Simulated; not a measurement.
# MgO (001) on Fe(100): work function and capacitance, part 5 of 6

How does MgO (001) on Fe(100) act as a gate dielectric or work-function layer?

Plane-wave DFT, PBEsol, built-in PAW.

So far, work function, upper face (eV): step 2 (the bare metal) 4.03; step 3 (7 atoms, units 1) 2.51; step 6 (9 atoms, units 2) 2.06; step 10 (11 atoms, units 3) 2.05.

### 13. Response with the atoms held, 11 atoms, units 3

This step: plane-wave DFT, PBEsol, built-in PAW; a film on a metal in a field, atoms held.

Numbers from this step:

```
equivalent conductor thickness p/(ε₀AE) : 13.31 Å
distance between the outer atoms        : 11.50 Å
vacuum-equivalent thickness             : -0.05062 Å
film thickness                          : 6.252 Å
```

Local field over the applied field, running mean. From the potentials at -0.1 and 0.1 V/Å; running mean over 1.394 and then 2.105 Å. Table of local field over applied field by z:

```tsv
z (Å)	local field over applied field
6	0.898
8	0.241
10	-0.00940
12	-5.1e-4
14	0.0298
16	0.179
18	0.241
20	0.212
22	0.597
24	0.967
```

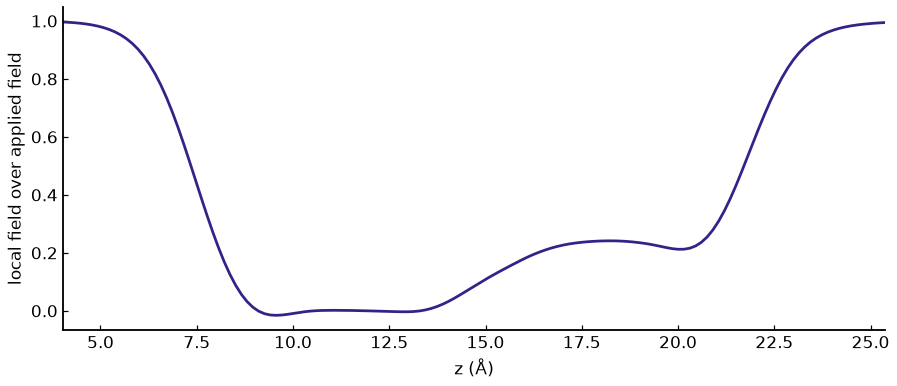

Local field over applied field against z.

The induced electron density oscillates, so the rows of the table below give means over windows of 2 Å about each position, cut where the curve ends. Its maxima inside the range that stand out by 2 % of the span (Å: e/Å³ per V/Å): 7.8: 0.00369, 10.0: 1.3e-4, 12.5: 1.7e-4, 14.2: 4.8e-4, 15.7: 8.8e-4, 17.8: 0.00147, 19.9: 0.00197, 20.8: 4.7e-4. Its minima: 9.0: -0.00123, 10.5: -1.1e-4, 13.9: -2.6e-4, 14.6: -0.002, 16.9: -0.00156, 19.0: -0.00155, 20.5: -5.3e-4, 21.5: -0.00333.

Electrons, planar mean, per unit field. Induced electron density against z; means over each step:

```tsv
z (Å)	induced electron density (e/Å³ per V/Å)
6	7.2e-4
8	0.00216
10	-1.6e-4
12	3.8e-5
14	-4.9e-4
16	-3.1e-4
18	4.5e-5
20	3.1e-4
22	-0.00213
24	-2.1e-4
```

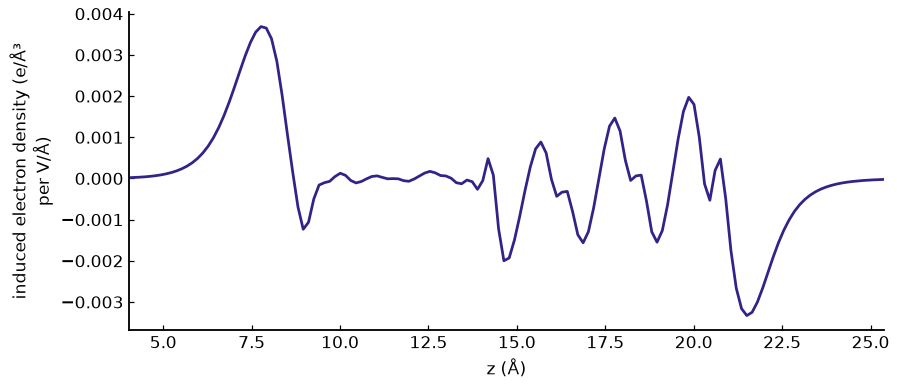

Induced electron density against z.

From the metal's top layer to the film's top atom it is 6.3 Å, gap included. Seen from far outside, the potential is that of a bare conductor whose surface lies 0.05 Å over the top atom: the vacuum-equivalent thickness, -0.05 Å.

### 14. Film on the metal, relaxed, 15 atoms, units 5

This step: plane-wave DFT, PBEsol, built-in PAW.

System of this step: 5 units of MgO (001) on Fe(100). The cell holds 15 atoms: 5 Fe, 5 Mg and 5 O. Its edges and angles: a = 2.977 Å, b = 2.977 Å, c = 34.073 Å, α = 90.0°, β = 90.0°, γ = 90.0°. Regions: metal, 5 atoms (5 Fe); film, 10 atoms (5 Mg and 5 O). Vacuum lies along c.

The next thickness, treated alike, to see whether the work function has settled and what the added layers screen.

Input file input.yaml:

```yaml
crystal:
  lattice:
    - [2.97691955, 0.0, 0.0]
    - [0.0, 2.97691955, 0.0]
    - [0.0, 0.0, 34.0734719083]
  atoms:
    - { symbol: Fe, position: [0.0, 0.0, 0.2641351026], spin: 2.5 }
    - { symbol: Fe, position: [0.5, 0.5, 0.3050354835], spin: 2.5 }
    - { symbol: Fe, position: [0.0, 0.0, 0.3459358643], spin: 2.5 }
    - { symbol: Fe, position: [0.5, 0.5, 0.3868362451], spin: 2.5 }
    - { symbol: Fe, position: [0.0, 0.0, 0.4277366259], spin: 2.5 }
    - { symbol: Mg, position: [0.5, 0.5, 0.4887518347] }
    - { symbol: O, position: [0.0, 0.0, 0.4887518347] }
    - { symbol: Mg, position: [0.0, 0.0, 0.5505301003] }
    - { symbol: O, position: [0.5, 0.5, 0.5505301003] }
    - { symbol: Mg, position: [0.5, 0.5, 0.612308366] }
    - { symbol: O, position: [0.0, 0.0, 0.612308366] }
    - { symbol: Mg, position: [0.0, 0.0, 0.6740866317] }
    - { symbol: O, position: [0.5, 0.5, 0.6740866317] }
    - { symbol: Mg, position: [0.5, 0.5, 0.7358648974] }
    - { symbol: O, position: [0.0, 0.0, 0.7358648974] }
magnetization:
  spin_polarized: true
kpoints:
  mp_grid: { grid: [12, 12, 1] }
hamiltonian:
  xc: pbesol
scf:
  occupations: { method: fermi_dirac, width: 0.1 }
  convergence: { dr2_threshold: 1.0e-09 }
efield:
  axis: 3
  dipole_correction: true
  ramp_position: 0.97
  ramp_width: 0.06
relax:
  f_tol: 0.01
  max_steps: 90
  constraints: [{ sites: [0, 1] }]
output:
  write_potential: true
  write_density: true
  volumetric_format: npy
```

Run with:

```sh
$ dft run input.yaml --threads 4 --pin off --max-ram 8192MiB --backend cpu --events-out ev --progress --plain --runs-dir out
```

Numbers of over 12 decimals in the logs are rounded to 6 here.

What it wrote:

```text
[...]
Crystal: 15 atoms, lattice volume = 301.961 Å³
Basis set: ecut = 420 eV, 5685 PW (Γ), exchange–correlation on 40×40×480 points (8 copies of the dense FFT grid, shifted against one another)
Bands: 104, of which v1, the nominal top of the filled ones, is band 80 counted from 1 (79 counted from 0)
[...]
- { symbol: Mg, position: [0.5, 0.5, 0.600855] }
    - { symbol: O, position: [-2.523966686843439e-17, 0.0, 0.600959] }
    - { symbol: Mg, position: [-2.4779639434858897e-17, 0.0, 0.662944] }
    - { symbol: O, position: [0.5, 0.5, 0.662696] }
    - { symbol: Mg, position: [0.5, 0.5, 0.724041] }
    - { symbol: O, position: [-2.3261211810953753e-17, 0.0, 0.725405] }
[key lines of the parts left out:]
SCF converged after 11 iterations
Magnetization: 13.0208 μB (86.5104 up, 73.4896 down)
Free energy (F): -34619.945640 eV
Fermi energy:    5.548477 eV
Dipole field:    D = 0.054005 V/Å  (p = 0.090121 e·Å, saw-weighted, corrected)
Work function:   Φ+ = 2.0323 eV   Φ− = 3.8725 eV
```

It took 8.7 min on 4 threads of Arm Neoverse V1, shared host; peak memory 1.7 GiB; 34 min of CPU time.

Relaxation path:

```tsv
step	energy less that of the first step (eV)	largest force component (eV/Å)
1	0.0000	0.9977
2	-0.1407	0.4706
3	-0.1946	0.2516
4	-0.1979	0.1386
5	-0.2005	0.0274
6	-0.2006	0.0061
```

Forces are held to the 8 operations that the run works with; a distortion that breaks them can't arise in this run.

The atoms that moved most (Å):

```tsv
atom	dx	dy	dz	length
Mg6	0.000	0.000	-0.446	0.446
Mg14	0.000	0.000	-0.403	0.403
O9	0.000	0.000	-0.400	0.400
Mg10	0.000	0.000	-0.390	0.390
O13	0.000	0.000	-0.388	0.388
O11	0.000	0.000	-0.387	0.387
Mg8	0.000	0.000	-0.386	0.386
Mg12	0.000	0.000	-0.380	0.380
```

Running mean over 1.394 and then 2.105 Å of the planar mean; the ramp of the sawtooth is left out. Table of electron's electrostatic potential energy less the Fermi level by z:

```tsv
z (Å)	electron's electrostatic potential energy less the Fermi level (eV)
5.0	3.86
7.5	1.21
10.0	-9.20
12.5	-9.67
15.0	-7.80
17.5	-8.15
20.0	-8.32
22.5	-8.33
25.0	-7.13
27.5	1.96
30.0	2.03
```

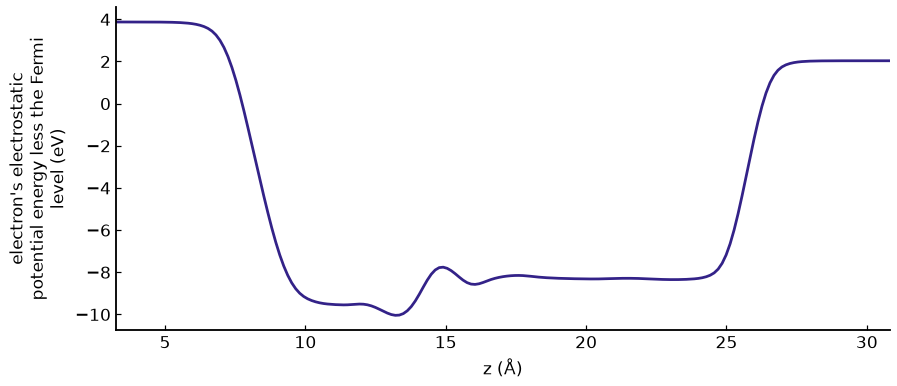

Electron's electrostatic potential energy less the Fermi level against z.

The relaxation took 6 steps and lowered the energy by 0.20 eV; the largest force on the free atoms ends at 0.0061 eV/Å.

By hand: a sheet of dipoles makes a step −p/(ε₀A) in the electron's potential. With e/ε₀ = 180.95 V·Å, p = 0.09012 e·Å and A = 8.86 Å², that is −180.95 × (0.09012) / 8.86 = -1.840 eV, and the two vacuum levels of the run differ by -1.840 eV.

The work function is now 2.03 eV, -2.00 eV from the bare metal.

### 15. Atoms held, 15 atoms, units 5, field 0.1 V/Å

Input file input.yaml:

```yaml
crystal:
  lattice:
    - [2.97691955, 0.0, 0.0]
    - [0.0, 2.97691955, 0.0]
    - [0.0, 0.0, 34.0734719083]
  atoms:
    - { symbol: Fe, position: [0.0, 0.0, 0.2641351026], spin: 2.5 }
    - { symbol: Fe, position: [0.5, 0.5, 0.3050354835], spin: 2.5 }
    - { symbol: Fe, position: [0.0, 0.0, 0.3430845726], spin: 2.5 }
    - { symbol: Fe, position: [0.5, 0.5, 0.3832450593], spin: 2.5 }
    - { symbol: Fe, position: [0.0, 0.0, 0.4181067417], spin: 2.5 }
    - { symbol: Mg, position: [0.5, 0.5, 0.4756489396] }
    - { symbol: O, position: [0.0, 0.0, 0.4779808873] }
    - { symbol: Mg, position: [0.0, 0.0, 0.5391997614] }
    - { symbol: O, position: [0.5, 0.5, 0.5388016136] }
    - { symbol: Mg, position: [0.5, 0.5, 0.6008546455] }
    - { symbol: O, position: [0.0, 0.0, 0.6009586224] }
    - { symbol: Mg, position: [0.0, 0.0, 0.6629437527] }
    - { symbol: O, position: [0.5, 0.5, 0.6626960415] }
    - { symbol: Mg, position: [0.5, 0.5, 0.7240411081] }
    - { symbol: O, position: [0.0, 0.0, 0.7254048231] }
magnetization:
  spin_polarized: true
kpoints:
  mp_grid: { grid: [12, 12, 1] }
hamiltonian:
  xc: pbesol
scf:
  occupations: { method: fermi_dirac, width: 0.1 }
  convergence: { dr2_threshold: 1.0e-10 }
efield:
  axis: 3
  dipole_correction: true
  ramp_position: 0.9621
  ramp_width: 0.0667
  amplitude: 0.1
output:
  write_potential: true
  write_density: true
  volumetric_format: npy
```

What it wrote:

```text
[...]
Crystal: 15 atoms, lattice volume = 301.961 Å³
Basis set: ecut = 420 eV, 5685 PW (Γ)
Bands: 104, of which v1, the nominal top of the filled ones, is band 80 counted from 1 (79 counted from 0)
Symmetry: 8 space group operations
k-points: 28 of 144
[...]
Starting moments: Σ|m| = 12.5 μB on 5 of 15 sites
[...]
k-point 1 ↑: bands = [... 76 lower, 3.4941, 3.4964, 3.6205, 3.7821, 4.0708, 4.1709, 4.2507, 4.5303, ... 20 higher]
  k-point 2 ↑: bands = [... 76 lower, 3.5972, 3.6181, 3.7696, 3.8975, 4.1165, 4.2795, 4.2844, 4.4773, ... 20 higher]
  k-point 27 ↓: bands = [... 76 lower, 6.5494, 6.5675, 6.9450, 6.9877, 7.0705, 7.0705, 7.1190, 7.1511, ... 20 higher]
[key lines of the parts left out:]
SCF converged after 21 iterations
Magnetization: 13.0226 μB (86.5113 up, 73.4887 down)
Free energy (F): -34619.958518 eV
Fermi energy:    5.413677 eV
Dipole field:    D = 0.100758 V/Å  (p = 0.168140 e·Å, saw-weighted, corrected)
```

Wall time 2.3 min (4 threads); peak memory 2.1 GiB; 9 min of CPU time.

The dipole is 0.168 e·Å.

### 16. Atoms held, 15 atoms, units 5, field -0.1 V/Å

input.yaml: that of step 15 with these lines changed.

```diff
@@ -35,3 +35,3 @@
   ramp_width: 0.0667
-  amplitude: 0.1
+  amplitude: -0.1
 output:
```

What it wrote:

```text
[...]
Crystal: 15 atoms, lattice volume = 301.961 Å³
Basis set: ecut = 420 eV, 5685 PW (Γ)
Bands: 104, of which v1, the nominal top of the filled ones, is band 80 counted from 1 (79 counted from 0)
Symmetry: 8 space group operations
k-points: 28 of 144
[...]
Starting moments: Σ|m| = 12.5 μB on 5 of 15 sites
[...]
k-point 1 ↑: bands = [... 76 lower, 3.7065, 3.7146, 3.8330, 3.9923, 4.2817, 4.3837, 4.4620, 4.7413, ... 20 higher]
  k-point 2 ↑: bands = [... 76 lower, 3.8083, 3.8348, 3.9796, 4.1091, 4.3304, 4.4905, 4.4957, 4.6883, ... 20 higher]
  k-point 27 ↓: bands = [... 76 lower, 6.7608, 6.7778, 7.1557, 7.1983, 7.2821, 7.2821, 7.3299, 7.3611, ... 20 higher]
[key lines of the parts left out:]
SCF converged after 19 iterations
Magnetization: 13.0183 μB (86.5091 up, 73.4909 down)
Free energy (F): -34619.940659 eV
Fermi energy:    5.624867 eV
Dipole field:    D = 0.003954 V/Å  (p = 0.006599 e·Å, saw-weighted, corrected)
```

The job ended after 2.2 min (4 threads; peak memory 2.1 GiB).

The dipole is 0.00660 e·Å.

### 17. Response with the atoms held, 15 atoms, units 5

This step: plane-wave DFT, PBEsol, built-in PAW; a film on a metal in a field, atoms held.

Local field over the applied field, running mean. From the potentials at -0.1 and 0.1 V/Å; running mean over 1.394 and then 2.105 Å. Table of local field over applied field by z:

```tsv
z (Å)	local field over applied field
6	0.899
8	0.242
10	-0.00940
12	-5.2e-4
14	0.0302
16	0.180
18	0.240
20	0.250
22	0.252
24	0.216
26	0.516
28	0.949
```

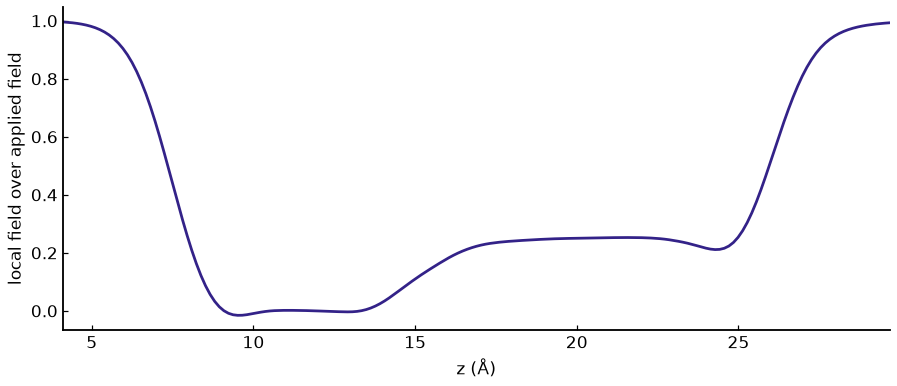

Local field over applied field, plotted against z.

From the metal's top layer to the film's top atom it is 10.5 Å, gap included. Seen from far outside, the potential is that of a bare conductor whose surface lies 0.98 Å under the top atom: the vacuum-equivalent thickness, 0.98 Å.

### 18. Work function against thickness

This step: plane-wave DFT, PBEsol, built-in PAW; work function against the film's thickness.

The runs are now put side by side.

Work function, upper face against units of the film:

```tsv
units of the film	work function, upper face (eV)
0.00	4.03
1.00	2.51
2.00	2.06
3.00	2.05
5.00	2.03
```

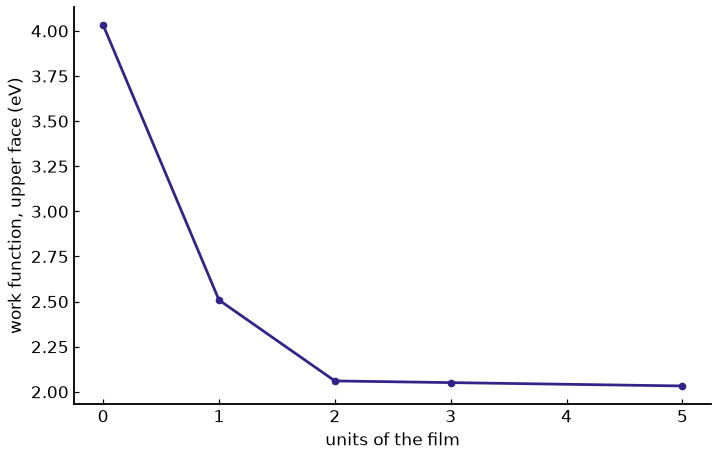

Work function, upper face against units of the film.

The dipole along the normal by units of the film:

```tsv
units of the film	dipole along the normal (e·Å)
0.00	-0.00708
1.00	0.0669
2.00	0.0889
3.00	0.0892
5.00	0.0901
```

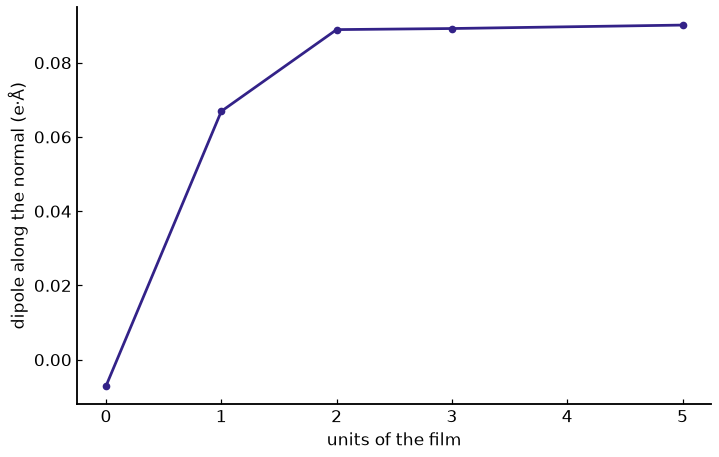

Dipole along the normal against units of the film.

[end of part 5 of 6]

[Logs are printed without paths, hosts, clocks, repeated set-up lines and the standing remarks that a program may print on its own settings, such as how far it seeks lower states.]

[Hosts, paths, dates, database ids (printed as entryN), source tags and the programs' standing remarks are cut or masked in the printed files.]

[Maps of the electrostatic potential energy from the program leave out the sawtooth potential of an applied field or a dipole correction, so their vacuum need not be flat; planar profiles and work functions include it.]
